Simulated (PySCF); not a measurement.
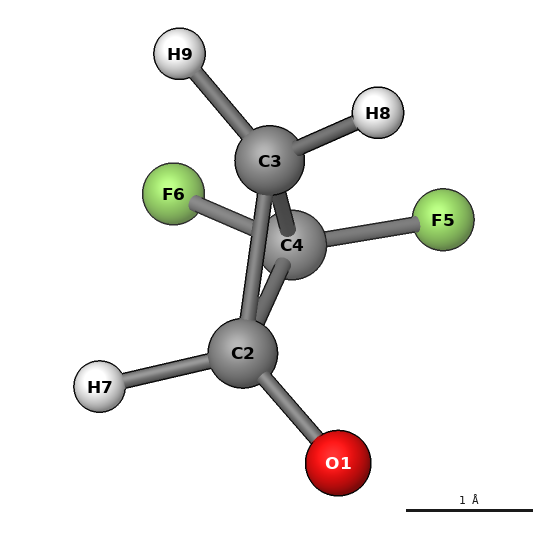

The view is orthographic, and the bar gives the scale. Charge −1, singlet. Geometry: a frame of a GFN2-xTB molecular-dynamics simulation, not a minimum.

Give an XYZ file in the frame of the picture: x to the right, y up, z towards the viewer, origin at the mean of the atomic positions.

```xyz
9
C3H3F2O
O    0.55  -1.75   0.93
C   -0.20  -0.87   0.43
C    0.01   0.66   0.54
C    0.19  -0.01  -0.80
F    1.39   0.19  -1.42
F   -0.75   0.39  -1.70
H   -1.34  -1.14   0.37
H    0.87   1.04   1.09
H   -0.71   1.50   0.56
```

The PBE0/pcSseg-1 NMR shielding run behind this (9 atoms in its input) took 19 s on one thread (processor not recorded).
